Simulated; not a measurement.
**3-layer puckered SnS (AB) in a perpendicular field**

What dipole does a perpendicular field induce in the 3-layer puckered SnS (AB), and does the gap follow? A positive field points along +c.

Main program and level: unnamed code; plane-wave DFT, PBE-D3(BJ), built-in PAW.

### Step 1. The starting structure

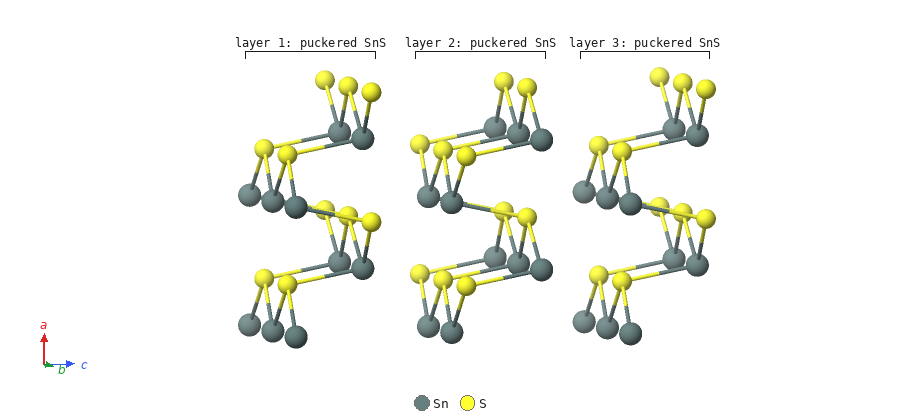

The cell as given, from the side, with the c axis across the page (tin teal, sulfur yellow). 2×2×1 cells are drawn. Some periodic images of atoms are drawn too.

The cell holds 12 atoms: 6 Sn and 6 S. Its edges and angles: a = 4.300 Å, b = 4.080 Å, c = 58.813 Å, α = 90.0°, β = 90.0°, γ = 90.0°. Regions: layer 1: puckered SnS, 4 atoms (2 Sn and 2 S); layer 2: puckered SnS, 4 atoms (2 Sn and 2 S); layer 3: puckered SnS, 4 atoms (2 Sn and 2 S). Vacuum lies along c.

### Step 2. Relaxing the slab

The starting cell is a guess, so the in-plane lattice and the atoms are relaxed first, with the slab cut off from its images along the normal.

input.yaml

```yaml
crystal:
  lattice:
    - [4.3, 0.0, 0.0]
    - [0.0, 4.08, 0.0]
    - [0.0, 0.0, 58.8128000009]
  atoms:
    - { symbol: Sn, position: [0.06, 0.0, 0.3817196257] }
    - { symbol: S, position: [0.44, 0.5, 0.3834199358] }
    - { symbol: S, position: [0.94, 0.0, 0.4248666957] }
    - { symbol: Sn, position: [0.56, 0.5, 0.4265670058] }
    - { symbol: Sn, position: [0.06, 0.5, 0.4775763099] }
    - { symbol: S, position: [0.44, 0.0, 0.4792766201] }
    - { symbol: S, position: [0.94, 0.5, 0.5207233799] }
    - { symbol: Sn, position: [0.56, 0.0, 0.5224236901] }
    - { symbol: Sn, position: [0.06, 0.0, 0.5734329942] }
    - { symbol: S, position: [0.44, 0.5, 0.5751333043] }
    - { symbol: S, position: [0.94, 0.0, 0.6165800642] }
    - { symbol: Sn, position: [0.56, 0.5, 0.6182803743] }
  periodic: [true, true, false]
kpoints:
  mp_grid: { grid: [8, 8, 1] }
hamiltonian:
  xc: pbe
  dispersion: d3bj
scf:
  occupations: { method: fermi_dirac, width: 0.05 }
  convergence: { dr2_threshold: 1.0e-09 }
relax:
  f_tol: 0.004
  max_steps: 90
  cell: {}
output:
  write_potential: true
  write_density: true
  volumetric_format: npy
```

The run is started by

```bash
dft run input.yaml --threads 4 --pin off --max-ram 6144MiB --backend cpu --events-out ev --progress --plain --runs-dir out
```

Numbers of over 12 decimals in the logs are rounded to 6 here.

Log:

```text
Warning: relax.cell: scf.convergence.dr2_threshold = 1e-9 eV is looser than the 2.09855513149e-10 eV advised for a relaxation that steers and ends on the stress (1e-10 eV for each atom of the cell: 12, times the square of relax.cell.stress_2d_tol = 0.05 N/m over 23.9 Å (the atoms' height at the walk's start and 5 Å past either face), 2.091e-2 GPa, over a crystal's default 0.05). What an SCF threshold leaves in a stress goes as its square root, and in the free energy as the threshold itself, and one threshold admits the most on a small cell: [figures from the program's tests cut] Set scf.convergence.dr2_threshold to 2.09855513149e-10 eV or tighter. [rest of the remark cut]
Engine: dft, x86_64-unknown-linux-gnu
Pseudopotentials: kind: paw
Pseudopotential: Sn, paw, valence charge 14, recommended cutoff 420 eV (normal), Sn.paw
Pseudopotential: S, paw, valence charge 6, recommended cutoff 420 eV (normal), S.paw
Functional definition: PBE
  parameter kappa = 0.804
  parameter beta = 0.066725
  exchange = pbe_x(kappa = kappa, mu = beta*pi^2/3)
  correlation = pbe_c(beta = beta)
Crystal: 12 atoms, lattice volume = 1031.812 Å³
Basis set: ecut = 420 eV, 20115 PW (Γ), exchange–correlation on 60×60×800 points (8 copies of the dense FFT grid, shifted against one another)
Bands: 72, of which v1, the nominal top of the filled ones, is band 60 counted from 1 (59 counted from 0)
Symmetry: 4 space group operations
Space group: Pmn21 (ITA 31), of the structure as read, at distance tolerance 1.0e-4 Å
k-points: 25 of 64 (time reversal used)
Non-local potential: Sn, projectors of the file, l = 0: 2, l = 1: 2, l = 2: 2, l = 3: 2
Non-local potential: S, projectors of the file, l = 0: 2, l = 1: 2, l = 2: 2
PAW form: soft (Blöchl's): semilocal exchange-correlation on the pseudo side does not see the compensation charge
PAW one-centre angular grid: Sn, 590 points (default); XC on 64 Gauss nodes
PAW one-centre angular grid: S, 110 points (default); XC on 64 Gauss nodes
Initial density: superposition of atomic densities (neutral atoms: chi_scale 0, normalization atom), corrected by the library's trained network
Initial wavefunctions: pseudopotential atomic-orbital guess
Functional: x = pbe(κ = 0.804, μ = 0.219515), c = pbe(β = 0.066725)
SCF iter   1: F=—  HF=-41565.905344 eV  |F-HF|=—  |Δ(HF+E_count)|=         —  Δρ=1.06e-3  dr2=3.96e-2  ethr=1.77e-3  ⟨swp⟩=11.9  Hψ=10496  notcnv=0  defer=9
preconditioner: auto → Resta (q_TF=auto, 1.906 Å⁻¹)  ε∞=1.6  [insulator: Δε(μ)=1.297 eV  Ē_g=16.266 eV  σ=0.050 eV  W_gap=1.00  n_scr=122 (ndim 8)  ℏωp=12.7 eV  f_vac=0.694  D(μ)=0.00/eV (n_scr^D=0)  ε∞_Penn≈1.6  vacuum switching on, ρ_ref=1.9e-2 e/Å³]
SCF iter   2: F=—  HF=-41565.908547 eV  |F-HF|=—  |Δ(HF+E_count)|=   3.20e-3  Δρ=8.34e-4  dr2=9.15e-2  ethr=3.30e-5  ⟨swp⟩=4.6  Hψ=4994  notcnv=0  defer=107
SCF iter   3: F=—  HF=-41565.900274 eV  |F-HF|=—  |Δ(HF+E_count)|=   8.27e-3  Δρ=4.13e-4  dr2=1.12e-2  ethr=3.30e-5  ⟨swp⟩=2.8  Hψ=2548  notcnv=0  defer=105
SCF iter   4: F=—  HF=-41565.899602 eV  |F-HF|=—  |Δ(HF+E_count)|=   6.71e-4  Δρ=1.77e-4  dr2=4.28e-4  ethr=9.32e-6  ⟨swp⟩=2.5  Hψ=2227  notcnv=0  defer=101
SCF iter   5: F=—  HF=-41565.899810 eV  |F-HF|=—  |Δ(HF+E_count)|=   2.07e-4  Δρ=4.83e-5  dr2=2.89e-5  ethr=3.57e-7  ⟨swp⟩=3.8  Hψ=4063  notcnv=0  defer=101
SCF iter   6: F=—  HF=-41565.900099 eV  |F-HF|=—  |Δ(HF+E_count)|=   2.89e-4  Δρ=1.70e-5  dr2=4.09e-6  ethr=2.41e-8  ⟨swp⟩=3.6  Hψ=3799  notcnv=0  defer=98
SCF iter   7: F=—  HF=-41565.900057 eV  |F-HF|=—  |Δ(HF+E_count)|=   4.17e-5  Δρ=7.23e-6  dr2=1.46e-6  ethr=3.41e-9  ⟨swp⟩=3.1  Hψ=3715  notcnv=0  defer=98
SCF iter   8: F=—  HF=-41565.900057 eV  |F-HF|=—  |Δ(HF+E_count)|=   3.63e-8  Δρ=2.49e-6  dr2=5.69e-8  ethr=1.22e-9  ⟨swp⟩=3.1  Hψ=2979  notcnv=0  defer=98
SCF iter   9: F=—  HF=-41565.900057 eV  |F-HF|=—  |Δ(HF+E_count)|=   6.42e-8  Δρ=8.52e-7  dr2=8.41e-9  ethr=4.74e-11  ⟨swp⟩=3.1  Hψ=3818  notcnv=0  defer=98
SCF iter  10: F=-41565.900057 eV  HF=-41565.900057 eV  |F-HF|=2.95e-9  |Δ(HF+E_count)|=   9.64e-9  Δρ=2.31e-7  dr2=4.20e-10  ethr=1.00e-12  ⟨swp⟩=9.6  Hψ=15412  notcnv=0
SCF 1 converged in 10 iterations: F = -41565.900057 eV  dr2 = 4.20e-10
  greatest PAW one-centre occupation: 0.992 electrons in one spin orbital (limit 2), on the Sn atom at site 8 (counted from 0), in its partial waves of l = 2
relax step   1: F+E_penalty+E_count = -41565.90005738 eV  Δ(F+E_penalty+E_count) = +0.000e0 eV  max|allowed force component| = 6.659e-1 eV/Å  Δτ_max = 0.0000 Å  P = +3.977 N/m  Ω = 1031.812 Å³  fix = [c, alpha, beta]  reactions: c +0.000 N/m  (10 SCF iters, accepted)
Crystal: 12 atoms, lattice volume = 1027.341 Å³
Basis set: ecut = 420 eV, 20063 PW (Γ), exchange–correlation on 60×60×800 points (8 copies of the dense FFT grid, shifted against one another)
Initial density: handed on by an earlier stage of this run
Initial wavefunctions: those handed on with the density
iter 1 solved again at ethr=2.64e-4 eV; its pass at ethr=3.10e-3 eV (dr2=3.17e-1 eV) is discarded
SCF iter   1: F=—  HF=-41566.436580 eV  |F-HF|=—  |Δ(HF+E_count)|=         —  Δρ=4.46e-3  dr2=3.17e-1  ethr=2.64e-4  ⟨swp⟩=3.8  Hψ=12754  notcnv=0  defer=1
preconditioner: auto → Resta (q_TF=auto, 1.908 Å⁻¹)  ε∞=1.6  [insulator: Δε(μ)=1.313 eV  Ē_g=16.013 eV  σ=0.050 eV  W_gap=1.00  n_scr=122 (ndim 8)  ℏωp=12.7 eV  f_vac=0.692  D(μ)=0.00/eV (n_scr^D=0)  ε∞_Penn≈1.6  vacuum switching on, ρ_ref=1.9e-2 e/Å³]
SCF iter   2: F=—  HF=-41566.368175 eV  |F-HF|=—  |Δ(HF+E_count)|=   6.84e-2  Δρ=2.53e-3  dr2=5.93e-2  ethr=2.64e-4  ⟨swp⟩=4.7  Hψ=4217  notcnv=0  defer=3
SCF iter   3: F=—  HF=-41566.364990 eV  |F-HF|=—  |Δ(HF+E_count)|=   3.18e-3  Δρ=1.14e-3  dr2=4.44e-2  ethr=4.94e-5  ⟨swp⟩=4.4  Hψ=3984  notcnv=0  defer=9
SCF iter   4: F=—  HF=-41566.370828 eV  |F-HF|=—  |Δ(HF+E_count)|=   5.84e-3  Δρ=7.62e-4  dr2=9.69e-2  ethr=3.70e-5  ⟨swp⟩=4.2  Hψ=2950  notcnv=0  defer=37
SCF iter   5: F=—  HF=-41566.362391 eV  |F-HF|=—  |Δ(HF+E_count)|=   8.44e-3  Δρ=3.29e-4  dr2=1.35e-2  ethr=3.70e-5  ⟨swp⟩=2.0  Hψ=2214  notcnv=0  defer=42
SCF iter   6: F=—  HF=-41566.361276 eV  |F-HF|=—  |Δ(HF+E_count)|=   1.12e-3  Δρ=8.94e-5  dr2=4.73e-4  ethr=1.13e-5  ⟨swp⟩=2.6  Hψ=2223  notcnv=0  defer=40
SCF iter   7: F=—  HF=-41566.361290 eV  |F-HF|=—  |Δ(HF+E_count)|=   1.40e-5  Δρ=4.68e-5  dr2=2.64e-5  ethr=3.94e-7  ⟨swp⟩=3.2  Hψ=3643  notcnv=0  defer=42
SCF iter   8: F=—  HF=-41566.361428 eV  |F-HF|=—  |Δ(HF+E_count)|=   1.39e-4  Δρ=1.89e-5  dr2=2.99e-6  ethr=2.20e-8  ⟨swp⟩=3.0  Hψ=3440  notcnv=0  defer=40
[...]
relax step   5: F+E_penalty+E_count = -41566.42522524 eV  Δ(F+E_penalty+E_count) = -1.539e-2 eV  max|allowed force component| = 4.305e-2 eV/Å  Δτ_max = 0.0699 Å  P = +0.025 N/m  Ω = 990.431 Å³  energy of the carried Pulay correction = +2.451e-3 eV  fix = [c, alpha, beta]  reactions: c +0.000 N/m  (10 SCF iters, accepted)
[...]
relax step   6: F+E_penalty+E_count = -41566.42606613 eV  Δ(F+E_penalty+E_count) = -8.409e-4 eV  max|allowed force component| = 1.143e-2 eV/Å  Δτ_max = 0.0248 Å  P = +0.277 N/m  Ω = 985.928 Å³  energy of the carried Pulay correction = +2.724e-3 eV  fix = [c, alpha, beta]  reactions: c +0.000 N/m  (9 SCF iters, accepted)
[...]
relax step   7: F+E_penalty+E_count = -41566.42650019 eV  Δ(F+E_penalty+E_count) = -4.341e-4 eV  max|allowed force component| = 3.948e-3 eV/Å  Δτ_max = 0.0059 Å  P = +0.012 N/m  Ω = 989.412 Å³  energy of the carried Pulay correction = +2.513e-3 eV  fix = [c, alpha, beta]  reactions: c +0.000 N/m  (9 SCF iters, accepted)
[...]
relax step   8: F+E_penalty+E_count = -41566.42648677 eV  Δ(F+E_penalty+E_count) = +1.342e-5 eV  max|allowed force component| = 2.583e-3 eV/Å  Δτ_max = 0.0043 Å  P = +0.015 N/m  Ω = 989.740 Å³  energy of the carried Pulay correction = +2.493e-3 eV  fix = [c, alpha, beta]  reactions: c +0.000 N/m  (8 SCF iters, accepted)
Basis set: ecut = 420 eV, 19309 PW (Γ), exchange–correlation on 60×54×800 points (8 copies of the dense FFT grid, shifted against one another)
Initial wavefunctions: pseudopotential atomic-orbital guess (no wavefunctions were taken with the density)
iter 1 solved again at ethr=7.53e-7 eV; its pass at ethr=3.10e-3 eV (dr2=9.04e-4 eV) is discarded
SCF iter   1: F=—  HF=-41566.424085 eV  |F-HF|=—  |Δ(HF+E_count)|=         —  Δρ=2.03e-5  dr2=5.70e-7  ethr=7.53e-7  ⟨swp⟩=5.8  Hψ=17472  notcnv=0
eigensolver tolerance schedule: the retry pair's looser diagonalisation over-reported the residual by 1584.39 of it (diagonalisation noise at 0.63 of the residual, at the tolerance the schedule requests for it); recorded, not acted on — ethr = c·dr2/N_el stays at c = 1.0e-1
SCF iter   2: F=—  HF=-41566.424446 eV  |F-HF|=—  |Δ(HF+E_count)|=   3.61e-4  Δρ=1.02e-5  dr2=1.43e-7  ethr=4.75e-10  ⟨swp⟩=4.8  Hψ=5716  notcnv=0
SCF iter   3: F=—  HF=-41566.424447 eV  |F-HF|=—  |Δ(HF+E_count)|=   5.11e-7  Δρ=1.46e-6  dr2=1.45e-8  ethr=1.20e-10  ⟨swp⟩=2.8  Hψ=3575  notcnv=0
SCF iter   4: F=—  HF=-41566.424447 eV  |F-HF|=—  |Δ(HF+E_count)|=   7.75e-9  Δρ=4.92e-7  dr2=1.41e-8  ethr=1.20e-11  ⟨swp⟩=3.4  Hψ=3991  notcnv=0
SCF iter   5: F=—  HF=-41566.424447 eV  |F-HF|=—  |Δ(HF+E_count)|=  7.28e-11  Δρ=2.80e-7  dr2=1.13e-8  ethr=1.17e-11  ⟨swp⟩=2.3  Hψ=2190  notcnv=0
SCF iter   6: F=—  HF=-41566.424447 eV  |F-HF|=—  |Δ(HF+E_count)|=  9.60e-10  Δρ=1.45e-7  dr2=2.25e-9  ethr=9.46e-12  ⟨swp⟩=1.6  Hψ=1910  notcnv=0
SCF iter   7: F=-41566.424447 eV  HF=-41566.424447 eV  |F-HF|=1.75e-10  |Δ(HF+E_count)|=  6.84e-10  Δρ=4.70e-8  dr2=7.58e-11  ethr=1.00e-12  ⟨swp⟩=16.8  Hψ=13676  notcnv=0
SCF 9 converged in 7 iterations: F = -41566.424447 eV  dr2 = 7.58e-11
relax step   9: F+E_penalty+E_count = -41566.42444662 eV  Δ(F+E_penalty+E_count) = +2.040e-3 eV  max|allowed force component| = 2.821e-3 eV/Å  Δτ_max = 0.0000 Å  P = +0.004 N/m  Ω = 989.740 Å³  fix = [c, alpha, beta]  reactions: c +0.000 N/m  stress off target by 4.14e-3 N/m on what of the cell is left free  SCF on the basis re-selected at this cell (its energy is not comparable with the rows above)  (7 SCF iters)
basis re-selected at this cell: Δ(F+E_penalty+E_count) = +2.040e-3 eV, ΔP = -0.011 N/m vs the last step (what re-selecting the basis moved, of the pressure what is left beyond the Pulay correction that the steps carried, after the strain that the cell walked since its last selection, with what the two solves' SCF thresholds leave and, on support functions, any second-order correction that the steps lacked; it is no measure of the basis error at this ecutwfc). The dense FFT grid was sized anew with the basis: this SCF ran on 30×27×400 points, the steps before it on 30×30×400, so part of this shift can come from that change (see relax.cell in the input reference). [rest of the remark cut]
SCF converged after 7 iterations
Free energy (F): -41566.424447 eV
Harris-Foulkes:  -41566.424447 eV  (|F-HF|=1.75e-10)
Internal energy: -41566.424444 eV  (E = F + TS)
E sigma→0 (E₀):  -41566.424445 eV
Entropy (-TS):   -0.000003 eV (-0.000 meV/atom)
Fermi energy:    -3.927134 eV
--- Per-component energies (eV) ---
  E_band       = -2115.388572
  E_kinetic    = 1752.364178
  E_local      = -713457.729230  (includes V_loc(G=0)·N_el)
  E_nonlocal   = -24.697839
  E_hartree    = 356426.120809
  E_xc         = -2881.822131
  E_vxc        = -1103.564492  (∫ρ·V_xc dr)
  E_paw        = -28403.118707  (= ΣΔE_a)
  E_vpaw       = -2134.005736  (= ΣTr[D̂ρ^β])
  E_aug_tail   = 0.000007  (compensation charges beyond the density's cutoff)
  E_ewald      = 345026.108703
  E_disp       = -3.650234  (pairwise vdW)
  E_smearing   = -0.000003  (= −TS)
  E_closure    = 0.000000  (closes the sum)
  Σ components = -41566.424447   (vs F -41566.424447, Δ=0.00e0)
--- Forces (eV/Å), atoms counted from 1 ---
  atom   1  Sn    -0.00197922     0.00000000    -0.00282132
  atom   2  S     -0.00002552     0.00000000     0.00176181
  atom   3  S      0.00256985    -0.00000000     0.00110019
  atom   4  Sn     0.00016894    -0.00000000    -0.00067813
  atom   5  Sn    -0.00099137    -0.00000000     0.00169244
  atom   6  S      0.00025720     0.00000000    -0.00143988
  atom   7  S      0.00025720     0.00000000     0.00143988
  atom   8  Sn    -0.00099137    -0.00000000    -0.00169244
  atom   9  Sn     0.00016894    -0.00000000     0.00067813
  atom  10  S      0.00256985    -0.00000000    -0.00110019
  atom  11  S     -0.00002552     0.00000000    -0.00176181
  atom  12  Sn    -0.00197922     0.00000000     0.00282132
  max |Σ_I F_I| component: 2.69e-7 eV/Å
--- 2D stress c σ (N/m, compression-positive) ---
        0.004145       0.000000       0.000000
        0.000000       0.003979       0.000000
        0.000000       0.000000       0.000000
  P = ½ c Tr σ = 0.0041 N/m
--- Band table (eV; the first three rows and the last of 25) ---
  k-point 0: bands = [... 56 lower, -6.3140, -4.9394, -4.7854, -4.7746, -3.4348, -2.4318, -1.3428, -1.2743, ... 8 higher]
  k-point 1: bands = [... 56 lower, -5.8545, -4.9901, -4.8892, -4.8418, -3.3042, -2.3464, -1.3412, -1.3314, ... 8 higher]
  k-point 2: bands = [... 56 lower, -5.3323, -5.2183, -5.0570, -4.9813, -2.8867, -2.5146, -2.1164, -2.1144, ... 8 higher]
  k-point 24: bands = [... 56 lower, -6.2185, -6.2185, -6.1170, -6.1170, -1.5996, -1.5996, -1.4307, -1.4307, ... 8 higher]
  the weakly bound empty levels are not read free of the cell's end (no_gap_told)
--- Relaxed structure (8 steps of the walk, 8 accepted, 1 SCFs on fresh bases) ---
  F+E_penalty+E_count = -41566.42444662 eV   max|allowed force component| = 2.821e-3 eV/Å   (the final SCF, on the basis selected at the relaxed cell)
  cell:  # Å, volume = 989.7398 Å³
    - [4.168109, 0.0, 0.0]
    - [0.0, 4.037477, 0.0]
    - [0.0, 0.0, 58.8128000009]
  atoms:
    - { symbol: Sn, position: [0.026584, 0, 0.379384] }
    - { symbol: S, position: [0.466725, 0.5, 0.384756] }
    - { symbol: S, position: [0.967388, 0, 0.423293] }
    - { symbol: Sn, position: [0.533304, 0.5, 0.428735] }
    - { symbol: Sn, position: [0.037169, 0.5, 0.475267] }
    - { symbol: S, position: [0.468830, 0, 0.480592] }
    - { symbol: S, position: [0.968830, 0.5, 0.519408] }
    - { symbol: Sn, position: [0.537169, 0, 0.524733] }
    - { symbol: Sn, position: [0.033304, 0, 0.571265] }
    - { symbol: S, position: [0.467388, 0.5, 0.576707] }
    - { symbol: S, position: [0.966725, 0, 0.615244] }
    - { symbol: Sn, position: [0.526584, 0.5, 0.620616] }
```

The job ended after 4.3 min (4 threads of Intel Xeon Platinum 8559C (Emerald Rapids), shared host; peak memory 2.6 GiB; 17 min of CPU time).

The steps of the relaxation:

```csv
step,energy less that of the first step (eV),largest force component (eV/Å),volume (Å³)
1,0.0000,0.6659,1031.81
2,-0.4613,0.2613,1027.34
3,-0.5070,0.0742,1011.62
4,-0.5098,0.0856,996.39
5,-0.5252,0.0431,990.43
6,-0.5260,0.0114,985.93
7,-0.5264,0.0039,989.41
8,-0.5264,0.0026,989.74
9*,-0.5244,0.0028,989.74
```

Relaxation steps marked * repeat the geometry before them on a plane-wave basis chosen anew for their cell, so energy and pressure can jump there.

Forces are held to the 4 operations that the run works with; a distortion that breaks them can't arise in this run.

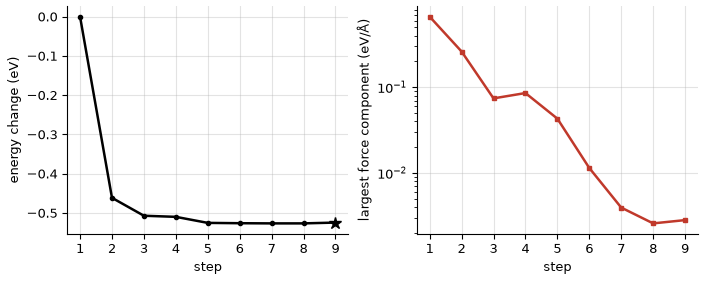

Energy and largest force along the relaxation. Stars mark steps on a basis chosen anew.

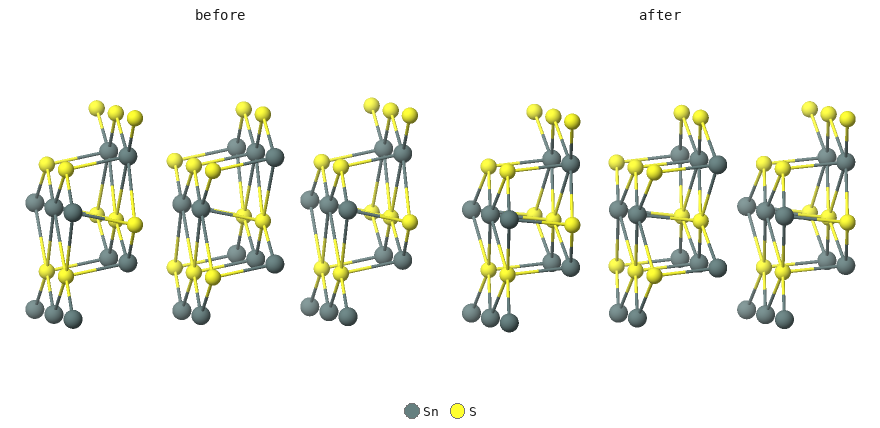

The structure before and after the relaxation, drawn at the same scale.

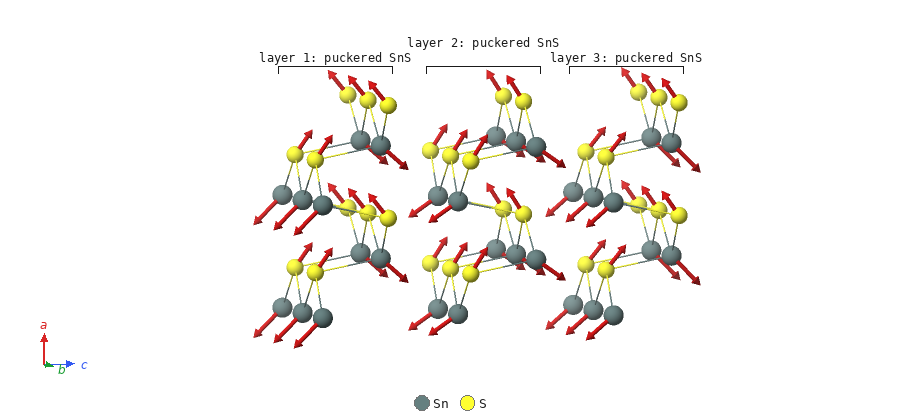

Displacements in the relaxation, exaggerated, measured against the changing cell; the longest in the cell stands for 0.20 Å. 2×2×1 cells are drawn. Some periodic images of atoms are drawn too.

| cell as run | before | after | change |
| --- | --- | --- | --- |
| a (Å) | 4.300 | 4.168 | -3.1 % |
| b (Å) | 4.080 | 4.037 | -1.0 % |

The atoms that moved most (Å, along periodic axes as changes of fractional coordinates times the final cell, across vacuum about the mean position):

```
atom      dx     dy      dz  length
 Sn1  -0.139  0.000  -0.137   0.196
Sn12  -0.139  0.000   0.137   0.196
 Sn4  -0.111  0.000   0.127   0.169
 Sn9  -0.111  0.000  -0.127   0.169
 Sn5  -0.095  0.000  -0.136   0.166
 Sn8  -0.095  0.000   0.136   0.166
 S10   0.114  0.000   0.093   0.147
  S3   0.114  0.000  -0.093   0.147
```

The lattice constant a goes from 4.300 to 4.168 Å.

[end of part 1 of 3]

[Logs are printed without paths, hosts, clocks, repeated set-up lines and the standing remarks that a program may print on its own settings, such as how far it seeks lower states.]

[Hosts, paths, dates, database ids (printed as entryN), source tags and the programs' standing remarks are cut or masked in the printed files.]

[Maps of the electrostatic potential energy from the program leave out the sawtooth potential of an applied field or a dipole correction, so their vacuum need not be flat; planar profiles and work functions include it.]
